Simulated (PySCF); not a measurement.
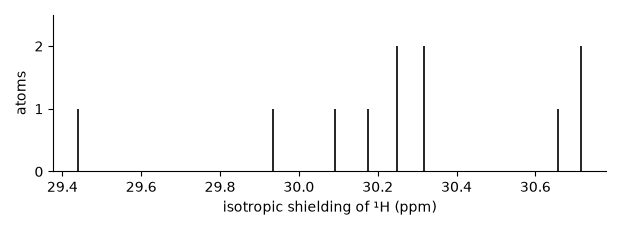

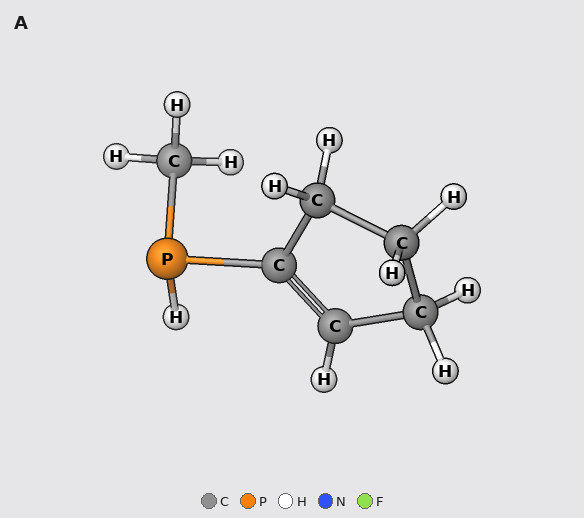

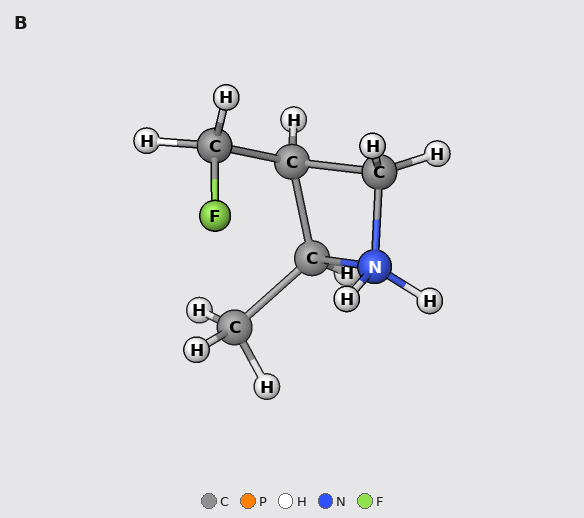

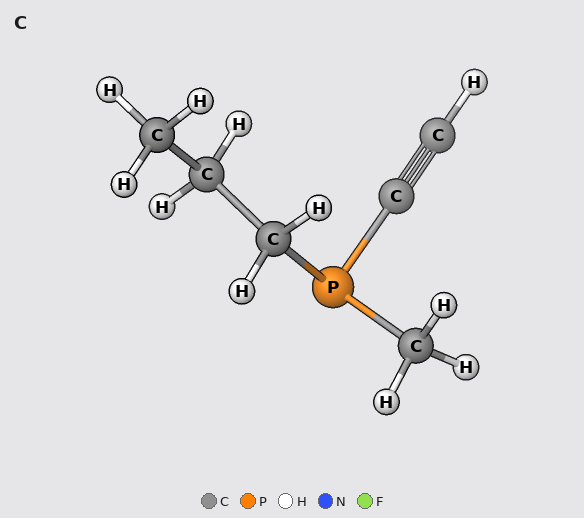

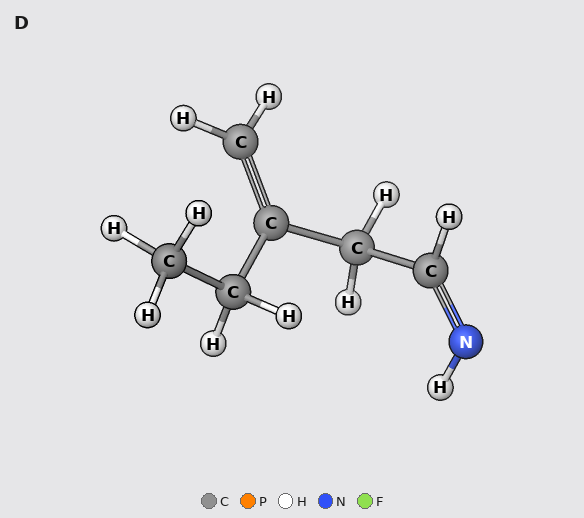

The sticks are computed shieldings of one of the molecules, for one fixed geometry (GFN2-xTB) with near-equal lines merged to their mean. Low shielding means a high chemical shift. Method: GIAO PBE0/pcSseg-1 NMR shielding, non-relativistic, gas phase (PySCF 2.14.0).

### Match the spectrum to a structure.

C, `C#CP(C)CCC`. Its 11 H atoms give lines at 29.44, 29.94, 30.09, 30.17, 30.25 (2 atoms), 30.32 (2 atoms), 30.66, 30.72 (2 atoms) ppm.

The geometry is semi-empirical. Around P such bond lengths and angles can be off by a tenth of an ångström or more and by several degrees, and values that hang on the shape move with them.

Cost: 4 timed runs behind this (PBE0/pcSseg-1 NMR shielding; inputs of 18 atoms) took 54 to 92 s of wall time each, on one thread (processor not recorded).
